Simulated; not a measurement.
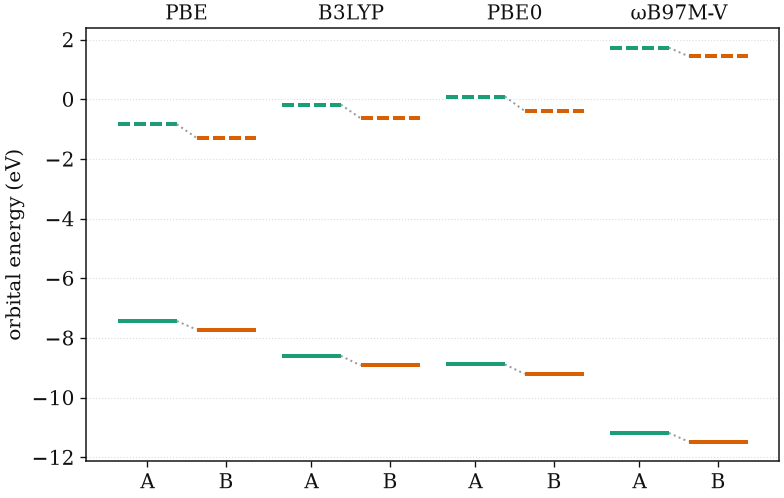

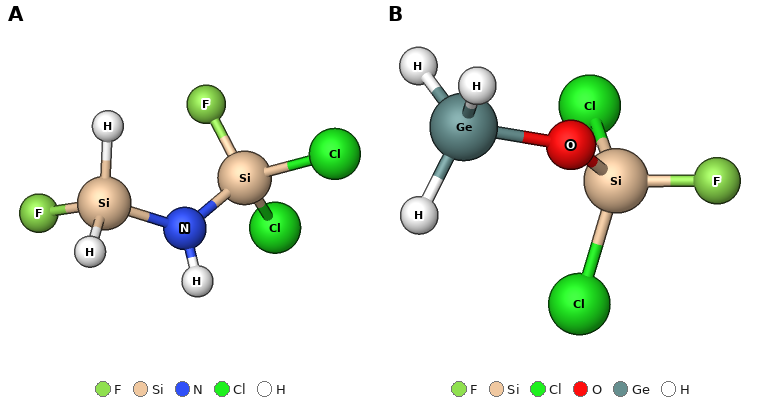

One change: A, Si₂NH₃Cl₂F₂ (SMILES F[SiH2]N[Si](F)(Cl)Cl), becomes B, GeSiH₃OCl₂F (SMILES F[Si](Cl)(Cl)[O][GeH3]). SiNH₃F (bound through N) on Si is replaced by GeH₃O (bound through O). HOMO (solid) and LUMO (dashed) computed in def2-TZVPP at PBE0-D4/def2-TZVP geometries, both minima by their frequencies, gas phase. Empty levels above zero depend strongly on the basis.

### What does the change do to HOMO and LUMO?

PBE: the HOMO falls by 0.28 eV, the LUMO falls by 0.46 eV, and the separation goes from 6.60 to 6.43 eV. B3LYP: the HOMO falls by 0.32 eV, the LUMO falls by 0.46 eV, and the separation goes from 8.42 to 8.28 eV. PBE0: the HOMO falls by 0.32 eV, the LUMO falls by 0.48 eV, and the separation goes from 8.98 to 8.82 eV. ωB97M-V: the HOMO falls by 0.29 eV, the LUMO falls by 0.29 eV, and the separation goes from 12.91 to 12.92 eV.

### Do the functionals agree on the effect?

They agree on the direction for both levels; the HOMO shift lies between −0.32 and −0.28 eV and the LUMO shift between −0.48 and −0.29 eV, while the separations themselves differ by up to 6.5 eV between functionals.

Known limits of this run: one conformer of each flexible molecule.
